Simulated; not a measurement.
# Short-range order in amorphous Si₀.₃₀C₀.₇₀

Amorphous Si₀.₃₀C₀.₇₀ at 2.83 g/cm³. The cell comes from a melt at 4500 K, run with the potential of Erhart and Albe (2005) and cooled to 500 K at 50 K/ps, and the energy was minimised. g(r) compares the number of pairs at each distance with that of a uniform spread of atoms; distances are smeared by 0.05 Å.

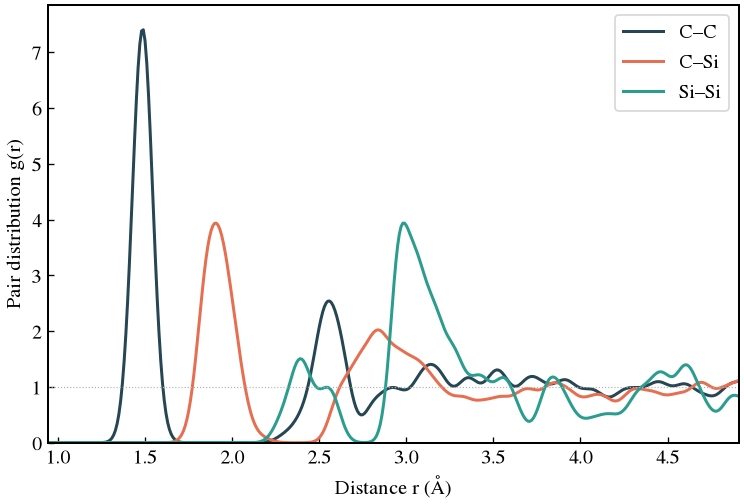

C–C bonds average 1.49 Å, C–Si bonds 1.93 Å and Si–Si bonds 2.45 Å. A Si atom has 0.9 Si and 3.0 C neighbours on average. A C atom has 1.3 Si and 2.1 C neighbours on average. The curves end at 4.9 Å, half the width of the periodic box.

Unless a measurement is named, the values are calculated.

Cost of the run (SCF and DOS, PBE, Si29C67, 96 atoms, k-mesh 2×2×2, cutoff 420 eV): 82 s of wall time on 4 threads of AMD EPYC 7B13 (Zen 3), shared host.
